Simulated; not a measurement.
# F4Ti: molecular dynamics, part 2 of 2

Aim: follow the molecule's vibrations and see whether its bonds hold. The start is relaxed first. Runs: 100 steps of 1 fs under a Langevin thermostat at 500 K; 100 steps of 1 fs under a Langevin thermostat at 300 K; 100 steps of 1 fs at constant energy, with velocities drawn for 500 K.

RKS B3LYP-D4/def2-SVP. Earlier steps stand in the parts before.

## Step 11: Run 3

100 steps of 1 fs at constant energy, with velocities drawn for 500 K, from the relaxed start.

Contents of input.yaml:

```yaml
crystal:
  periodic: [false, false, false]
  atoms:
    - { symbol: Ti, position_ang: [0.000397, 0.0, 0.000363] }
    - { symbol: F, position_ang: [0.000141, 0.0, 1.734897] }
    - { symbol: F, position_ang: [1.635803, 0.0, -0.577617] }
    - { symbol: F, position_ang: [-0.817221, 1.416224, -0.577922] }
    - { symbol: F, position_ang: [-0.817221, -1.416224, -0.577922] }
basis:
  gaussian: { orbitals: def2-SVP }
hamiltonian:
  xc: b3lyp
  dispersion: d4
md:
  timestep: 1.0
  n_steps: 100
  ensemble: nve
  temperature: 500.0
  initial_velocities: maxwell_boltzmann
  seed: 35132
```

Command:

```console
$ dft run input.yaml --threads 1 --pin off --max-ram 2048MiB --backend cpu --events-out ev --progress --plain --runs-dir out
```

The log of the run, cut to the lines that bear on the results:

```text
Warning: RAYON_NUM_THREADS=1 ignored (pool sized by the plan → 1); use --threads N
[...]
Functional definition: B3LYP
[...]
948 factors; integrals over basis functions are off by at most 2.4e-4 eV
[...]
mean field -33979.44933691 eV, -1248.7217310335 hartree, gradient 7.0e-5 eV, S^2 0.000000; 0 other end points of the search recorded, 0 dependent functions left out
[...]
reference -33979.44966725 eV, -1248.7217431733 hartree; 29, 29 occupied and 58, 58 virtual orbitals, 948 factors
md step     0: t =     0.00 fs  T =   500.0 K  F+E_penalty+E_count = -33979.58567031 eV  E_kin = 0.193890 eV  conserved = -33979.39178031 eV  (28 SCF iters)
[...]
md step    12: t =    12.00 fs  T =   381.6 K  F+E_penalty+E_count = -33979.53969675 eV  E_kin = 0.147961 eV  conserved = -33979.39173528 eV  (31 SCF iters)
[...]
md step    24: t =    24.00 fs  T =   166.1 K  F+E_penalty+E_count = -33979.45611184 eV  E_kin = 0.064392 eV  conserved = -33979.39171990 eV  (25 SCF iters)
[...]
md step    36: t =    36.00 fs  T =    21.0 K  F+E_penalty+E_count = -33979.39984267 eV  E_kin = 0.008150 eV  conserved = -33979.39169263 eV  (26 SCF iters)
[...]
md step    48: t =    48.00 fs  T =    79.4 K  F+E_penalty+E_count = -33979.42247139 eV  E_kin = 0.030782 eV  conserved = -33979.39168905 eV  (26 SCF iters)
md step    49: t =    49.00 fs  T =    92.4 K  F+E_penalty+E_count = -33979.42750374 eV  E_kin = 0.035815 eV  conserved = -33979.39168909 eV  (25 SCF iters)
md step    50: t =    50.00 fs  T =   106.9 K  F+E_penalty+E_count = -33979.43314200 eV  E_kin = 0.041451 eV  conserved = -33979.39169073 eV  (25 SCF iters)
```

## Step 12: The log goes on: dynamics from the start

Output, continued, cut to the lines that bear on the results:

```text
md step    51: t =    51.00 fs  T =   122.9 K  F+E_penalty+E_count = -33979.43935955 eV  E_kin = 0.047665 eV  conserved = -33979.39169406 eV  (25 SCF iters)
[...]
md step    63: t =    63.00 fs  T =   344.4 K  F+E_penalty+E_count = -33979.52528754 eV  E_kin = 0.133533 eV  conserved = -33979.39175447 eV  (31 SCF iters)
[...]
md step    75: t =    75.00 fs  T =   459.8 K  F+E_penalty+E_count = -33979.57006585 eV  E_kin = 0.178307 eV  conserved = -33979.39175874 eV  (31 SCF iters)
[...]
md step    87: t =    87.00 fs  T =   395.1 K  F+E_penalty+E_count = -33979.54494650 eV  E_kin = 0.153206 eV  conserved = -33979.39174019 eV  (31 SCF iters)
[...]
md step    99: t =    99.00 fs  T =   222.8 K  F+E_penalty+E_count = -33979.47813106 eV  E_kin = 0.086396 eV  conserved = -33979.39173458 eV  (25 SCF iters)
[...]
md step   100: t =   100.00 fs  T =   207.7 K  F+E_penalty+E_count = -33979.47226060 eV  E_kin = 0.080527 eV  conserved = -33979.39173347 eV  (30 SCF iters)
Total energy: -33979.47259064 eV, -1248.7225855921 hartree
Atom 0 at     0.026557     0.052401    -0.039403 Å, force    -0.199615    -0.506693     0.277702 eV/Å
Atom 1 at    -0.089033    -0.035460     1.678536 Å, force     0.252704     0.194948     0.269669 eV/Å
Atom 2 at     1.678570    -0.116465    -0.577522 Å, force    -0.159760     0.384256     0.015789 eV/Å
Atom 3 at    -0.911358     1.446754    -0.510450 Å, force     0.291016    -0.090142    -0.224119 eV/Å
Atom 4 at    -0.742588    -1.426854    -0.488937 Å, force    -0.184344     0.017631    -0.339041 eV/Å
Dipole moment:     0.053118     0.108025    -0.079147 e Å
```

Run time: 6.4 min. Hardware: 1 thread of Arm Neoverse V2, shared host; peak memory 0.19 GiB.

## Step 13: What the atoms did

The trajectory, every 4 steps (energies from step 0):

```csv
time (fs),T (K),potential energy change (meV/atom),total energy change (meV/atom)
0.0,500,0.0,0.00
4.0,483,1.3,0.00
8.0,439,4.8,0.01
12.0,382,9.2,0.01
16.0,318,14.1,0.01
20.0,246,19.7,0.01
24.0,166,25.9,0.01
28.0,92,31.7,0.02
32.0,41,35.6,0.02
36.0,21,37.2,0.02
40.0,24,36.9,0.01
44.0,42,35.5,0.02
48.0,79,32.6,0.02
52.0,140,27.9,0.02
56.0,219,21.8,0.01
60.0,296,15.8,0.01
64.0,358,11.0,0.01
68.0,404,7.4,0.01
72.0,440,4.6,0.01
76.0,464,2.8,0.00
80.0,464,2.8,0.00
84.0,433,5.2,0.00
88.0,381,9.2,0.01
92.0,323,13.7,0.01
96.0,266,18.1,0.01
100.0,208,22.7,0.01
```

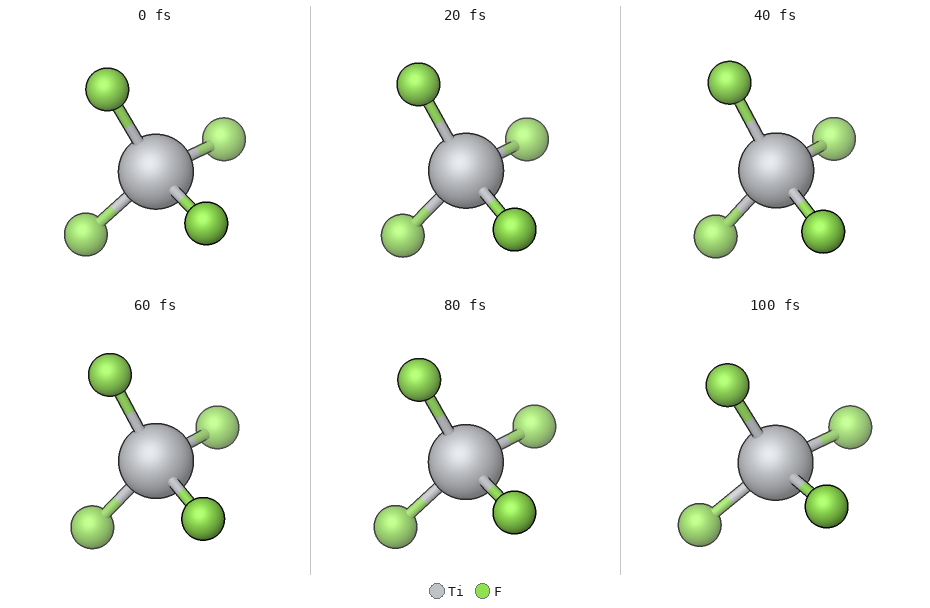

Six frames of the run, seen from a free direction. Sticks join atoms within a bonding distance in each frame.

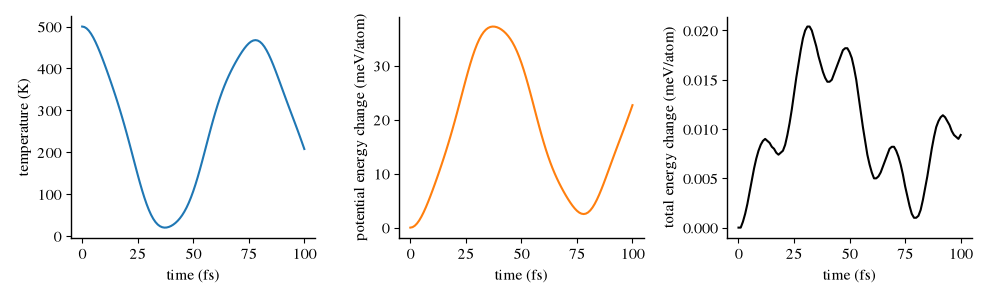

Traces against time; each panel has its own scale.

## Step 14: Snapshots as a file

Positions (Å) and forces (eV/Å):

```xyz
5
time_fs=12.0 T=382 dE=0.0460
Ti   -0.018   -0.030    0.023    0.742    0.486   -0.350
F     0.058    0.011    1.759   -0.189   -0.070   -0.037
F     1.625    0.077   -0.561   -0.385   -0.278    0.129
F    -0.769    1.384   -0.633   -0.186    0.068    0.169
F    -0.865   -1.397   -0.620    0.019   -0.207    0.089
5
time_fs=25.0 T=146 dE=0.1373
Ti   -0.020   -0.048    0.037   -0.205    0.277   -0.269
F     0.106    0.017    1.779   -0.310   -0.106   -0.261
F     1.591    0.138   -0.535    0.430   -0.422   -0.155
F    -0.731    1.356   -0.679   -0.306    0.129    0.308
F    -0.912   -1.389   -0.657    0.391    0.122    0.377
5
time_fs=38.0 T=20 dE=0.1861
Ti   -0.025   -0.056    0.042    0.030    0.440   -0.302
F     0.127    0.015    1.780   -0.376   -0.112   -0.166
F     1.587    0.164   -0.521    0.431   -0.505   -0.175
F    -0.720    1.339   -0.699   -0.411    0.262    0.315
F    -0.930   -1.375   -0.663    0.326   -0.085    0.328
5
time_fs=50.0 T=107 dE=0.1525
Ti   -0.027   -0.050    0.037    0.844    0.707   -0.466
F     0.119    0.004    1.769   -0.366   -0.081    0.027
F     1.613    0.149   -0.520   -0.232   -0.509    0.007
F    -0.739    1.342   -0.694   -0.351    0.263    0.287
F    -0.921   -1.369   -0.645    0.104   -0.380    0.145
5
time_fs=62.0 T=329 dE=0.0662
Ti   -0.010   -0.026    0.019   -0.064    0.124   -0.196
F     0.085   -0.012    1.757   -0.252    0.000   -0.116
F     1.628    0.099   -0.521    0.097   -0.278   -0.144
F    -0.783    1.363   -0.668   -0.106    0.113    0.249
F    -0.902   -1.385   -0.615    0.325    0.041    0.206
5
time_fs=75.0 T=460 dE=0.0156
Ti    0.007    0.005   -0.005   -0.493   -0.190    0.199
F     0.027   -0.029    1.735   -0.072    0.097   -0.211
F     1.653    0.022   -0.533    0.152   -0.038   -0.173
F    -0.839    1.395   -0.619    0.144   -0.051    0.134
F    -0.857   -1.401   -0.566    0.270    0.182    0.051
5
time_fs=88.0 T=381 dE=0.0462
Ti    0.013    0.031   -0.025    0.464   -0.037    0.080
F    -0.037   -0.039    1.699    0.086    0.159    0.218
F     1.683   -0.058   -0.558   -0.539    0.209    0.080
F    -0.885    1.424   -0.560    0.196   -0.047   -0.069
F    -0.791   -1.407   -0.515   -0.207   -0.284   -0.309
5
time_fs=100.0 T=208 dE=0.1134
Ti    0.027    0.052   -0.039   -0.200   -0.507    0.278
F    -0.089   -0.035    1.679    0.253    0.195    0.270
F     1.679   -0.117   -0.578   -0.160    0.384    0.016
F    -0.911    1.447   -0.510    0.291   -0.090   -0.224
F    -0.743   -1.427   -0.489   -0.184    0.018   -0.339
```

Reading of run 3. The temperature starts at 500 K and averages 340 K in the second half, where it ranges from 107 to 468 K. The total energy strays from its start by at most 0.02 meV/atom, under 0.1 % of the mean kinetic energy, so a step of 1 fs is short enough over this time. The bonding pattern survives the run.

## Step 15: What came out

The summary covers parts 1 to 2.

```
                                 quantity                                    value
                  relaxation of the start                  3 moves, 0.580 eV lower
                            run 1: length                        100 steps of 1 fs
  run 1: temperature, first and last step                            400 and 346 K
          run 1: temperature, second half            mean 382 K, from 167 to 535 K
     run 1: potential energy, second half  +23 meV/atom from this run's first step
            run 1: bonds formed or broken                                        0
                            run 2: length                        100 steps of 1 fs
  run 2: temperature, first and last step                            240 and 258 K
          run 2: temperature, second half            mean 202 K, from 151 to 262 K
     run 2: potential energy, second half  +10 meV/atom from this run's first step
            run 2: bonds formed or broken                                        0
                            run 3: length                        100 steps of 1 fs
  run 3: temperature, first and last step                            500 and 208 K
          run 3: temperature, second half            mean 340 K, from 107 to 468 K
     run 3: potential energy, second half  +12 meV/atom from this run's first step
run 3: largest change of the total energy                            0.02 meV/atom
            run 3: bonds formed or broken                                        0
```

**Reading.** Mean temperatures of the second halves: 382 K, 202 K, 340 K. No bond formed or broke in any run. Averages from a run of 100 fs with 5 atoms are rough.
